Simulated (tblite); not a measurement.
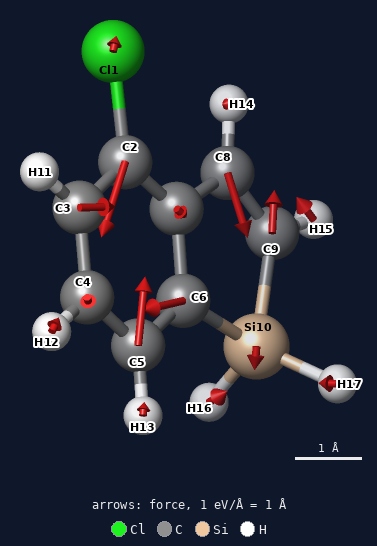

Starting geometry of C₈H₇ClSi with the computed forces as red arrows. Style: ball-and-stick. Shown from a free direction.

Computed with GFN2-xTB geometry optimisation, gas phase in tblite. 

Q: What follows when this structure is relaxed?

A: It isn't relaxed: the largest force vector, on a C atom, is 1.33 eV/Å. The final displacements follow the starting forces only in part (cosine between the two patterns 0.43). An H atom moves most after the best rigid fit: 0.14 Å. By element the largest moves are H 0.14 Å, Cl 0.08 Å, C 0.05 Å, Si 0.01 Å. Near-neighbour distances that change, for instance: C–C 1.416 → 1.388 Å, H–Si 1.490 → 1.464 Å, C–Cl 1.715 → 1.735 Å, C–C 1.474 → 1.455 Å. Bond angles that change, for instance: Si–C–H 121.3° → 127.5°, H–Si–H 115.9° → 112.2°, C–C–H 125.2° → 121.7°. The energy falls by 2.90 kcal/mol in 27 geometry steps.

Cost: the GFN2-xTB geometry optimisation behind this (17 atoms in its input) took 1.3 s of wall time on one thread of Intel Xeon at 2.5 GHz, with a peak memory of 0.18 GiB. The host was shared with other jobs, which can slow a run.
